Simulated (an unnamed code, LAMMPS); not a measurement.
# Glassy 75SiO2-10Al2O3-5Li2O-5CaO-5Cr2O3 (mol %) (130 atoms): geometry optimisation, part 2 of 3

Wanted: the relaxed structure of glassy 75SiO2-10Al2O3-5Li2O-5CaO-5Cr2O3 (mol %) (130 atoms) and its electronic structure.

unnamed code; Kohn-Sham DFT, PBE, PAW (set soft_2), plane waves.

The cell: 30 Si, 8 Al, 4 Li, 2 Ca, 4 Cr and 82 O. The quench rate of 300 K/ps far exceeds what a furnace or splat quench reaches. The starting topology of bonds comes from the classical model. Without a Hubbard term or exact exchange, open shells on Cr are likely too delocalised. Only the Γ point is sampled, in a cell whose shortest periodic width is 12 Å.

So far: Starting point; How the cell was made; Cell and atoms relaxed.

### Step 3. Cell and atoms relaxed (continued)

Relaxation path (22 of 27):

| step | energy less that of the first step (eV) | largest force component (eV/Å) | pressure (GPa) | volume (Å³) |
| --- | --- | --- | --- | --- |
| 1 | 0.0000 | 3.3123 | 6.76 | 1651.93 |
| 2 | -3.4429 | 1.5822 | 3.65 | 1676.13 |
| 3 | -5.6410 | 0.7407 | -0.37 | 1709.59 |
| 5 | -6.1876 | 0.2656 | -0.21 | 1703.32 |
| 6 | -6.3025 | 0.4206 | -0.03 | 1704.57 |
| 7 | -6.3956 | 0.1700 | 0.10 | 1702.63 |
| 8 | -6.4269 | 0.1301 | 0.03 | 1704.36 |
| 10 | -6.4742 | 0.1217 | -0.03 | 1707.89 |
| 11 | -6.4909 | 0.1327 | -0.01 | 1709.03 |
| 12 | -6.5070 | 0.1067 | 0.00 | 1709.47 |
| 13 | -6.5232 | 0.1353 | 0.04 | 1710.01 |
| 15 | -6.5238 | 0.3306 | -0.01 | 1712.39 |
| 16 | -6.5456 | 0.1042 | 0.05 | 1711.14 |
| 17 | -6.5450 | 0.1175 | -0.05 | 1713.08 |
| 18 | -6.5391 | 0.1129 | -0.01 | 1713.24 |
| 20* | -6.8470 | 0.0210 | 0.32 | 1712.85 |
| 21 | -6.8236 | 0.0635 | -0.16 | 1723.83 |
| 22 | -6.8335 | 0.0439 | -0.04 | 1722.53 |
| 23 | -6.8356 | 0.0319 | 0.03 | 1722.53 |
| 25 | -6.8754 | 0.0289 | 0.05 | 1724.49 |
| 26 | -6.8710 | 0.0191 | 0.02 | 1726.13 |
| 27* | -6.8838 | 0.0191 | 0.02 | 1726.13 |

Relaxation steps marked * repeat the geometry before them on a plane-wave basis chosen anew for their cell, so energy and pressure can jump there. Other such steps can lie between the rows shown. Relaxation steps 15, 18 were tried and not accepted.

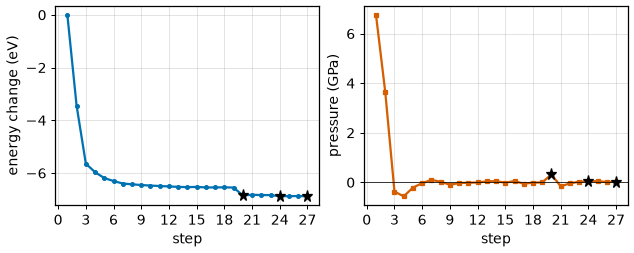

Energy and pressure along the relaxation. Stars mark steps on a basis chosen anew.

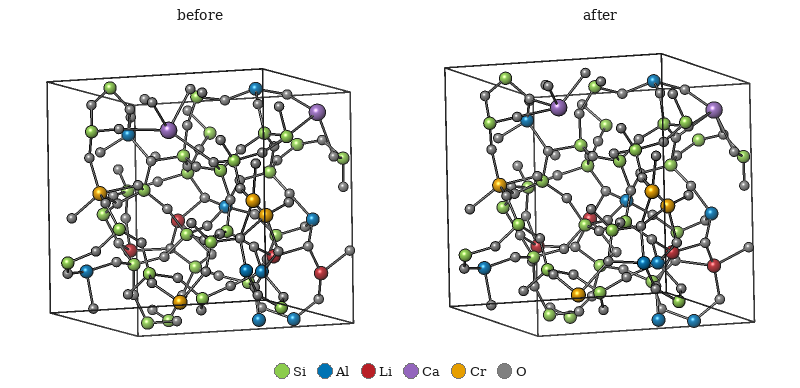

The structure before and after the relaxation, drawn at the same scale. Bonds to atoms that aren't drawn are left out.

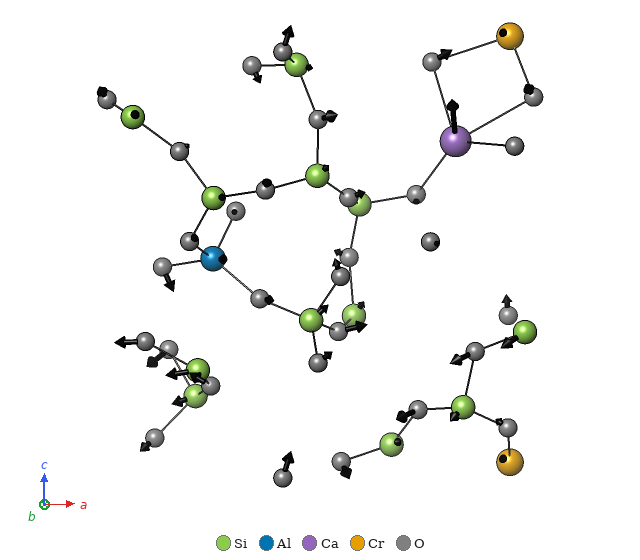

Displacements in the relaxation, exaggerated, measured against the changing cell; the longest in the cell stands for 0.79 Å. Drawn is a slice 4 Å thick, seen along the normal of the ac plane. Bonds to atoms that aren't drawn are left out.

| cell as run | before | after | change |
| --- | --- | --- | --- |
| a (Å) | 11.821 | 11.941 | +1.0 % |
| b (Å) | 11.821 | 11.884 | +0.5 % |
| c (Å) | 11.821 | 12.181 | +3.0 % |
| α (°) | 90.00 | 89.52 | -0.5 % |
| β (°) | 90.00 | 87.00 | -3.3 % |
| γ (°) | 90.00 | 89.84 | -0.2 % |
| volume (Å³/atom) | 12.71 | 13.28 | +4.5 % |

The atoms that moved most (Å, as changes of fractional coordinates times the final cell):

| atom | dx | dy | dz | length |
| --- | --- | --- | --- | --- |
| Ca44 | -0.084 | -0.505 | 0.604 | 0.792 |
| Li42 | -0.250 | 0.575 | -0.155 | 0.646 |
| Ca43 | -0.357 | -0.298 | -0.319 | 0.564 |
| O78 | -0.352 | 0.387 | -0.158 | 0.547 |
| O95 | -0.275 | 0.343 | -0.262 | 0.512 |
| Li41 | -0.061 | -0.438 | 0.232 | 0.500 |
| O120 | -0.319 | -0.359 | -0.100 | 0.491 |
| O53 | -0.341 | -0.196 | -0.139 | 0.417 |

The relaxation changed the energy by -53.0 meV/atom, and atoms moved by 0.25 Å r.m.s., 0.79 Å at most.

### Step 4. Local order after relaxation

Density 2.58 g/cm³, 13.28 Å³ an atom.

g(r), total and by pair (bins of 0.2 Å):

| r (Å) | total | O-O | O-Si | O-Al | O-Cr | O-Li | O-Ca |
| --- | --- | --- | --- | --- | --- | --- | --- |
| 1.50 | 0.49 | 0.00 | 1.69 | 0.00 | 0.00 | 0.00 | 0.00 |
| 1.70 | 3.71 | 0.00 | 10.83 | 7.15 | 0.00 | 0.00 | 0.00 |
| 1.90 | 0.63 | 0.00 | 0.00 | 3.25 | 6.20 | 3.46 | 0.00 |
| 2.10 | 0.28 | 0.00 | 0.00 | 0.26 | 3.88 | 2.39 | 0.89 |
| 2.30 | 0.17 | 0.00 | 0.00 | 0.00 | 1.13 | 1.23 | 3.82 |
| 2.50 | 0.45 | 1.10 | 0.00 | 0.00 | 0.00 | 0.00 | 0.63 |
| 2.70 | 1.98 | 4.62 | 0.00 | 0.28 | 0.28 | 0.57 | 0.58 |
| 2.90 | 0.94 | 1.48 | 0.10 | 0.87 | 0.00 | 0.49 | 0.49 |
| 3.10 | 1.00 | 0.85 | 0.41 | 0.54 | 0.00 | 0.66 | 0.44 |
| 3.30 | 0.79 | 0.79 | 0.63 | 0.59 | 0.19 | 0.59 | 0.39 |
| 3.50 | 0.92 | 0.49 | 1.41 | 1.01 | 1.37 | 1.01 | 0.33 |
| 3.70 | 0.88 | 0.61 | 1.23 | 1.29 | 1.07 | 1.21 | 1.85 |
| 3.90 | 1.00 | 0.67 | 1.58 | 1.25 | 1.49 | 1.09 | 1.66 |
| 4.10 | 1.25 | 0.64 | 2.15 | 1.56 | 2.00 | 1.13 | 1.76 |
| 4.30 | 1.12 | 0.79 | 1.45 | 1.46 | 1.25 | 1.15 | 0.92 |
| 4.50 | 0.98 | 0.99 | 0.72 | 1.25 | 1.24 | 1.86 | 0.41 |
| 4.70 | 1.03 | 1.27 | 0.67 | 0.76 | 1.52 | 1.61 | 0.96 |
| 4.90 | 0.98 | 1.23 | 0.68 | 0.66 | 0.71 | 0.61 | 1.40 |
| 5.10 | 1.00 | 1.40 | 0.67 | 0.64 | 0.73 | 0.41 | 0.96 |
| 5.30 | 1.06 | 1.34 | 0.83 | 0.81 | 0.67 | 0.82 | 0.76 |
| 5.50 | 0.98 | 1.04 | 0.97 | 0.62 | 0.69 | 0.69 | 0.41 |
| 5.70 | 0.94 | 0.85 | 1.07 | 0.87 | 0.91 | 0.84 | 1.42 |

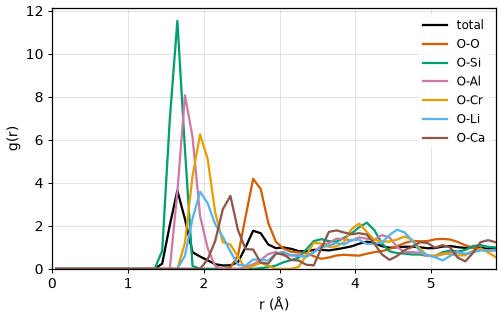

Pair distribution functions, lightly smoothed.

Bonds by pair of elements; cutoffs follow the first minimum of g(r), held within bounds set by covalent radii, and pairs that aren't listed don't count as bonded:

| pair A-B | cutoff (Å) | bonds | mean length (Å) | spread (Å) | shortest (Å) | B about A | A about B |
| --- | --- | --- | --- | --- | --- | --- | --- |
| O-Si | 2.08 | 120 | 1.64 | 0.033 | 1.57 | 1.46 | 4 |
| O-Al | 2.38 | 33 | 1.80 | 0.079 | 1.71 | 0.402 | 4.12 |
| O-Cr | 2.4 | 22 | 2.04 | 0.154 | 1.83 | 0.268 | 5.5 |
| O-Li | 2.52 | 14 | 2.05 | 0.148 | 1.80 | 0.171 | 3.5 |
| O-Ca | 2.83 | 8 | 2.39 | 0.149 | 2.18 | 0.098 | 4 |

How many atoms have how many bonded neighbours:

| element | mean | 2 | 3 | 4 | 5 | 6 |
| --- | --- | --- | --- | --- | --- | --- |
| Al | 4.12 | 0 | 0 | 7 | 1 | 0 |
| Ca | 4 | 0 | 0 | 2 | 0 | 0 |
| Cr | 5.5 | 0 | 0 | 0 | 2 | 2 |
| Li | 3.5 | 0 | 2 | 2 | 0 | 0 |
| O | 2.40 | 50 | 31 | 1 | 0 | 0 |
| Si | 4 | 0 | 0 | 30 | 0 | 0 |

Bond angles, per cent of each kind in bins of 5°:

| angle (°) | O-Si-O | O-Al-O | O-Cr-O | Si-O-Si | Al-O-Si |
| --- | --- | --- | --- | --- | --- |
| 70–75 | 0.0 | 0.0 | 6.0 | 0.0 | 0.0 |
| 75–80 | 0.0 | 1.9 | 6.0 | 0.0 | 0.0 |
| 80–85 | 0.0 | 0.0 | 14.0 | 0.0 | 0.0 |
| 85–90 | 0.0 | 3.9 | 14.0 | 0.0 | 0.0 |
| 90–95 | 0.0 | 7.7 | 12.0 | 0.0 | 7.1 |
| 95–100 | 3.3 | 15.4 | 12.0 | 0.0 | 3.6 |
| 100–105 | 21.7 | 19.2 | 4.0 | 0.0 | 0.0 |
| 105–110 | 31.7 | 5.8 | 8.0 | 0.0 | 3.6 |
| 110–115 | 27.2 | 17.3 | 2.0 | 2.3 | 14.3 |
| 115–120 | 14.4 | 7.7 | 2.0 | 2.3 | 10.7 |
| 120–125 | 1.7 | 3.9 | 0.0 | 9.3 | 21.4 |
| 125–130 | 0.0 | 11.5 | 0.0 | 9.3 | 3.6 |
| 130–135 | 0.0 | 1.9 | 0.0 | 9.3 | 3.6 |
| 135–140 | 0.0 | 1.9 | 0.0 | 16.3 | 10.7 |
| 140–145 | 0.0 | 0.0 | 2.0 | 9.3 | 0.0 |
| 145–150 | 0.0 | 0.0 | 0.0 | 11.6 | 7.1 |
| 150–155 | 0.0 | 0.0 | 4.0 | 9.3 | 3.6 |
| 155–160 | 0.0 | 0.0 | 2.0 | 7.0 | 3.6 |
| 160–165 | 0.0 | 1.9 | 0.0 | 4.7 | 3.6 |
| 165–170 | 0.0 | 0.0 | 8.0 | 7.0 | 3.6 |
| 170–175 | 0.0 | 0.0 | 2.0 | 0.0 | 0.0 |
| 175–180 | 0.0 | 0.0 | 2.0 | 2.3 | 0.0 |

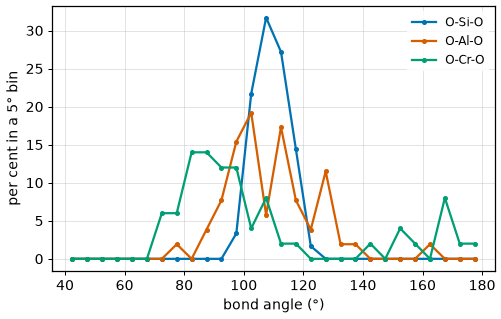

Distributions of the most common bond angles.

Bond angles (no mean is given where the spread exceeds 20°):

| angle | count | mean (°) | spread (°) |
| --- | --- | --- | --- |
| O-Si-O | 180 | 109 | 5.5 |
| O-Al-O | 52 | 109 | 14.8 |
| O-Cr-O | 50 | - | - |
| Si-O-Si | 43 | 142 | 14.8 |
| Al-O-Si | 28 | 126 | 19.5 |

Oxygen atoms by the number of network formers (Si, P, Ge, B, Al, As, Ga) bound to them:

| network formers bound to O | O atoms | per cent |
| --- | --- | --- |
| 0 | 1 | 1.2 |
| 1 | 12 | 14.6 |
| 2 | 66 | 80.5 |
| 3 | 3 | 3.7 |

Network units: each former by its oxygen neighbours and how many of them bridge to another former:

| former | O neighbours | bridging O | atoms |
| --- | --- | --- | --- |
| Si | 4 | 3 | 11 |
| Si | 4 | 4 | 19 |
| Al | 4 | 3 | 1 |
| Al | 4 | 4 | 6 |
| Al | 5 | 5 | 1 |

Bond length by coordination (bonds to H left out):

| element | coordination | atoms | mean bond length (Å) |
| --- | --- | --- | --- |
| Al | 4 | 7 | 1.79 |
| Al | 5 | 1 | 1.89 |
| Cr | 5 | 2 | 2.01 |
| Cr | 6 | 2 | 2.07 |
| Li | 3 | 2 | 2.01 |
| Li | 4 | 2 | 2.08 |
| O | 2 | 50 | 1.66 |
| O | 3 | 31 | 1.88 |
| O | 4 | 1 | 2.00 |

Rings of the network by King's shortest-path rule, up to 12 atoms, one path for each pair of neighbours; H, halogens, alkali and alkaline-earth atoms are left out, and the last column divides by all other atoms, bonded or not:

| ring size (atoms) | rings | per network atom |
| --- | --- | --- |
| 4 | 6 | 0.048 |
| 6 | 10 | 0.081 |
| 8 | 28 | 0.226 |
| 10 | 28 | 0.226 |
| 12 | 33 | 0.266 |

For some of the pairs, g(r) has its first main peak near 2.7 Å (O-O), 1.6 Å (O-Si), 1.8 Å (O-Al), 2.0 Å (O-Cr), 1.9 Å (O-Li) and 2.3 Å (O-Ca). Counting bonds as in the table, 88 % of Al atoms have 4, all Ca atoms have 4, 50 % of Cr atoms have 5 and as many 6 and 50 % of Li atoms have 3 and as many 4 bonded neighbours. The O-Si-O angle averages 109° with a spread of 6°. Counting bonds to Si and Al alone, not to Cr, 80 % of the oxygens join two of these atoms and 15 % one; 4 % join three; 1 % join none. The commonest Si unit has 4 oxygens, 4 of them shared with other formers (19 of 30 atoms). Rings of 12 atoms are the most common (31 % of those counted); sizes run from 4 to 12, where the search stops.

Cost of the run (unnamed code, cell relaxation, PBE, spin-polarised, Li2CaAl4Cr2Si15O41, 130 atoms, k-mesh 1×1×1, cutoff 420 eV): 22 min of wall time on 4 threads of Arm Neoverse V2, shared host.

[end of part 2 of 3]

[Hosts, paths, dates, database ids (printed as entryN), source tags and the programs' standing remarks are cut or masked in the printed files.]
